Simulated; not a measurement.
## Run report: SiNH4, single-point calculation

The run: single-point calculation of SiNH4, multiplicity 4, SMILES N[SiH2]. Method and program: BCCD(T)/STO-3G, UHF.

The geometry is that of the parent species in another charge or spin state. The geometry comes from this level: PBE0-D4/def2-TZVP.

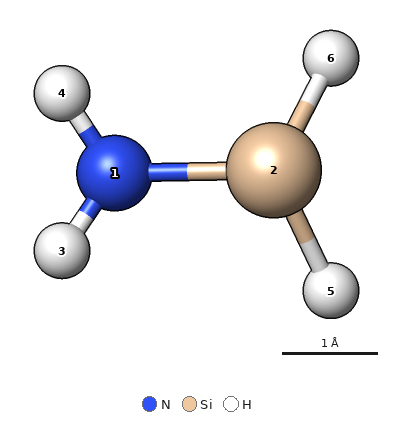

The input geometry (ball-and-stick view, seen on its broad side; atoms are numbered from 1 in the order of the input).

**Input**
```yaml
crystal:
  periodic: [false, false, false]
  atoms:
    - {symbol: N, position_ang: [-0.062300, -0.863500, 0.020900]}
    - {symbol: Si, position_ang: [0.307400, 0.815300, 0.161600]}
    - {symbol: H, position_ang: [0.565000, -1.475900, -0.476400]}
    - {symbol: H, position_ang: [-0.503600, -1.346500, 0.787600]}
    - {symbol: H, position_ang: [0.657400, 1.307800, -1.204100]}
    - {symbol: H, position_ang: [-0.921600, 1.498900, 0.664300]}
basis:
  gaussian: {orbitals: STO-3G}
accuracy: high
correlation: {method: bccd_t, frozen_orbitals: {H: 0, "N": 1, Si: 5}}
scf: {omitted_lower_state_checks: [cluster_reference, increment]}
magnetization: {spin_polarized: true, initial_magnetization: 3}
```

Run as:
```bash
dft run input.yaml --threads 1 --pin off --max-ram 2610MiB --events-out events.jsonl --progress --plain --runs-dir runs
```

**Log**
```
Functional definition: HF
  name "HF"
  exchange = exact_x
  correlation = 0
these checks for a lower state are left out or cut short: cluster_reference, increment
312 factors; integrals over basis functions are off by at most 1.1e-8 eV
mean field evaluation 1: about -9284.7896 eV, gradient 6.5e0 eV
mean field evaluation 2: about -9284.9254 eV, gradient 6.4e0 eV
mean field evaluation 4: about -9285.7108 eV, gradient 1.4e0 eV
mean field evaluation 8: about -9285.8301 eV, gradient 8.5e-4 eV
mean field evaluation 16: about -9280.2245 eV, gradient 9.2e0 eV
mean field evaluation 32: about -9283.3674 eV, gradient 8.5e-2 eV
mean field -9285.82844339 eV, -341.2479011339 hartree, gradient 7.3e-9 eV, S^2 3.758163; 2 other end points of the search recorded, 0 dependent functions left out
6 core orbitals not correlated: weight in the atoms' cores, before any rotation towards them, 1.000 or more for the frozen orbitals, at most 0.000 for the correlated occupied ones
reference -9285.82844339 eV, -341.2479011339 hartree; 8, 5 occupied and 4, 7 virtual orbitals, 312 factors
second order -1.63426902 eV of doubles, -0.00000000 eV of singles
cycle   1  -2.13818074 eV  change   -5.0e-1 eV  update   5.8e-2
cycle   2  -2.42087405 eV  change   -2.8e-1 eV  update   2.6e-2
cycle   3  -2.43856596 eV  change   -1.8e-2 eV  update   9.0e-3
cycle   4  -2.44563108 eV  change   -7.1e-3 eV  update   4.1e-3
cycle   5  -2.44424472 eV  change    1.4e-3 eV  update   1.7e-3
cycle   6  -2.44433861 eV  change   -9.4e-5 eV  update   7.8e-4
cycle   7  -2.44462638 eV  change   -2.9e-4 eV  update   3.2e-4
cycle   8  -2.44436613 eV  change    2.6e-4 eV  update   1.2e-4
cycle   9  -2.44435982 eV  change    6.3e-6 eV  update   5.4e-5
cycle  10  -2.44437809 eV  change   -1.8e-5 eV  update   2.8e-5
cycle  11  -2.44439378 eV  change   -1.6e-5 eV  update   1.3e-5
cycle  12  -2.44438802 eV  change    5.8e-6 eV  update   5.4e-6
cycle  13  -2.44438661 eV  change    1.4e-6 eV  update   2.1e-6
cycle  14  -2.44438796 eV  change   -1.3e-6 eV  update   1.0e-6
cycle  15  -2.44438834 eV  change   -3.8e-7 eV  update   6.3e-7
cycle  16  -2.44438799 eV  change    3.5e-7 eV  update   4.4e-7
cycle  17  -2.44438758 eV  change    4.1e-7 eV  update   2.5e-7
cycle  18  -2.44438766 eV  change   -8.3e-8 eV  update   1.2e-7
cycle  19  -2.44438783 eV  change   -1.6e-7 eV  update   6.3e-8
cycle  20  -2.44438785 eV  change   -2.3e-8 eV  update   3.6e-8
cycle  21  -2.44438784 eV  change    7.3e-9 eV  update   2.5e-8
cycle  22  -2.44438783 eV  change    1.2e-8 eV  update   1.7e-8
cycle  23  -2.44438763 eV  change    2.0e-7 eV  update   6.2e-8
cycle  24  -2.44438755 eV  change    7.8e-8 eV  update   2.6e-8
cycle  25  -2.44438754 eV  change    1.1e-8 eV  update   1.1e-8
cycle  26  -2.44438754 eV  change   -4.9e-9 eV  update   4.8e-9
cycle  27  -2.44438754 eV  change   7.1e-10 eV  update   2.0e-9
cycle  28  -2.44438754 eV  change    1.4e-9 eV  update  9.5e-10
cycle  29  -2.44438754 eV  change   2.5e-10 eV  update  3.6e-10
perturbative correction -0.01844812 eV, -0.0006779560 hartree
Total energy: -9288.29127905 eV, -341.3384086752 hartree
Checks for a lower state left out: cluster_reference, increment
```

**Key numbers**

```csv
quantity,value
outcome,converged
total energy,−341.338409 hartree
SCF energy,−341.247901 hartree
MP2 energy,−341.307959 hartree
correlation energy,−0.090508 hartree
(T) correction,−0.000678 hartree
basis functions,18
T1 diagnostic,0.010
⟨S²⟩,3.758
SCF solution under orbital rotations,stable
hardware,"1 thread of Arm Neoverse V2, 24 GiB of memory available, shared host"
peak memory,0.08 GiB
```

Run time: the run behind this (6 atoms in its input) took 0.28 s on one thread of Arm Neoverse V2. The machine was shared, and the program was a development build.
